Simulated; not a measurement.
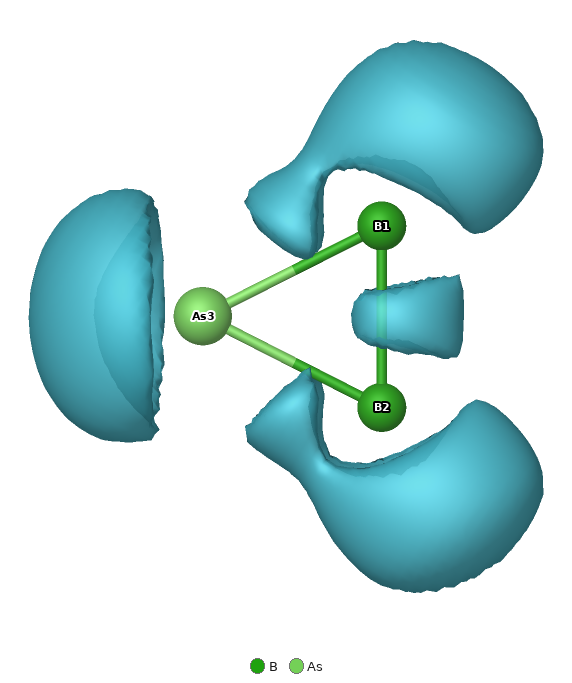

Figure. AsB2 (quartet). Isosurface of the ELF at 0.75 (cyan), seen across its widest extent. Core shells and regions of very low density are left out.

Geometry: PBE-D4/def2-TZVP.

All numbers below come from UKS PBE0-D4/def2-TZVP.

Describe the localisation domains.

Answer. The surface consists of one region between bonded B–B atoms (shared pairs), one lobe on As, pointing away from the bonds (non-bonding electrons) and two lobes on B, pointing away from the bonds (non-bonding electrons).

Values along some short contacts:
B–B (1.75 Å): the ELF peaks at about 0.90 between the atoms; a shared electron pair. B–As (1.93 Å): the ELF peaks at about 0.75 in the valence shell of B, 0.7 Å from its nucleus, and is about 0.55 at the midpoint.

Run time: the PBE0-D4/def2-TZVP single point behind this (3 atoms in its input) took 1.9 s of wall time on 4 threads of Arm Neoverse V1. The host was shared with other jobs. The program was a development build.
